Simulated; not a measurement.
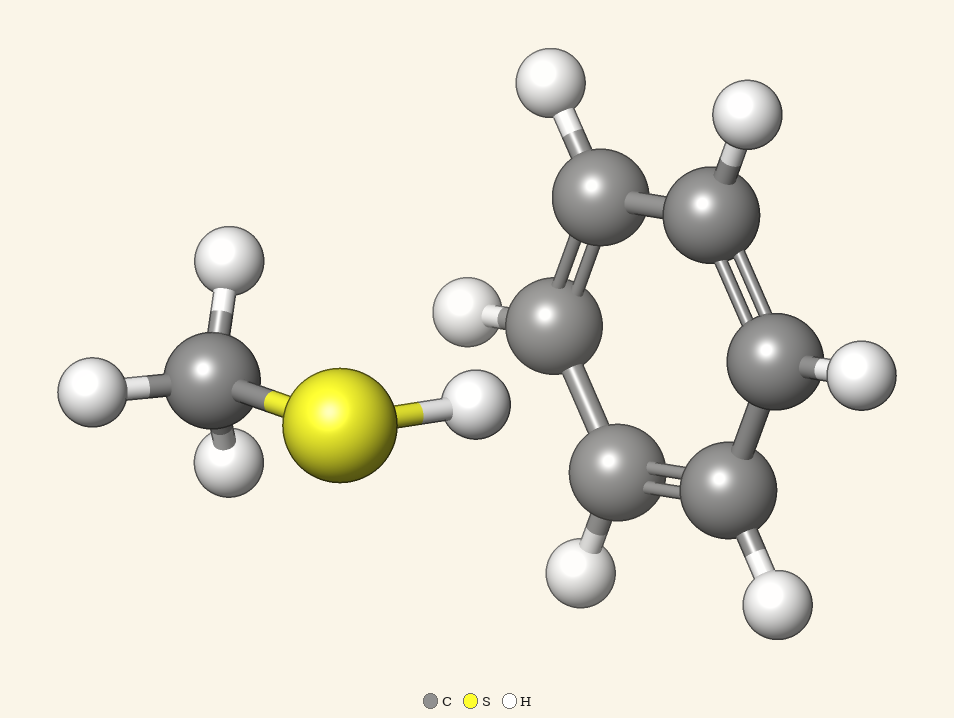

The geometry was computed by an optimisation with PBE0-D4/def2-TZVP. No frequency run is at hand to confirm it as a minimum. Level of theory: RKS PBE0-D4/def2-TZVPPD.

What is the dispersion correction?

−40.4 kJ/mol.

The PBE0-D4/def2-TZVPPD run behind this (18 atoms in its input) took 2.6 s of wall time on one NVIDIA H100 GPU, with 4 threads (processor not recorded). The GPU was shared, so the time is rough. The program was a development build.
